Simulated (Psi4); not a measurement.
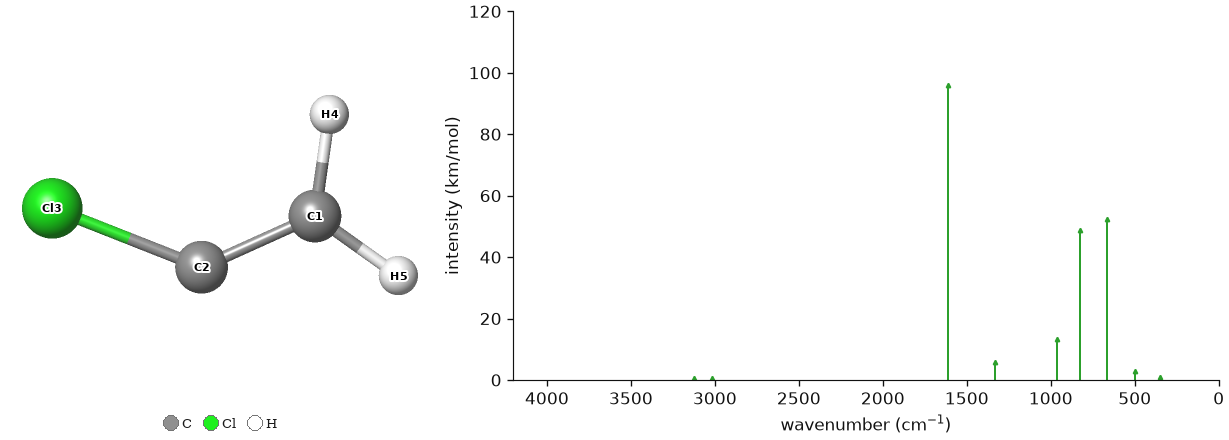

Infrared spectrum of C₂H₂Cl, SMILES C=[C]Cl, doublet. Unscaled harmonic wavenumbers and double-harmonic intensities, BLYP/aug-cc-pVDZ in Psi4 1.11, at a geometry relaxed at this level, isolated molecule.

Which is the highest mode?

3124.7 cm⁻¹ (0.6 km/mol), a very weak line.

Which lines are the most intense?

1609.1 cm⁻¹ (96.1 km/mol), 667.3 cm⁻¹ (52.4 km/mol) and 827.5 cm⁻¹ (48.9 km/mol).

List the modes.

```
  cm⁻¹  km/mol
 347.7     0.9
 495.6     3.0
 667.3    52.4
 827.5    48.9
 964.4    13.3
1333.4     5.8
1609.1    96.1
3016.8     0.6
3124.7     0.6
```

Caveats: double-zeta basis.

Time and hardware: the Psi4 run behind this (5 atoms in its input) took 3.8 min of wall time on one thread of Intel Xeon Platinum 8488C (Sapphire Rapids). The host was shared with other jobs.
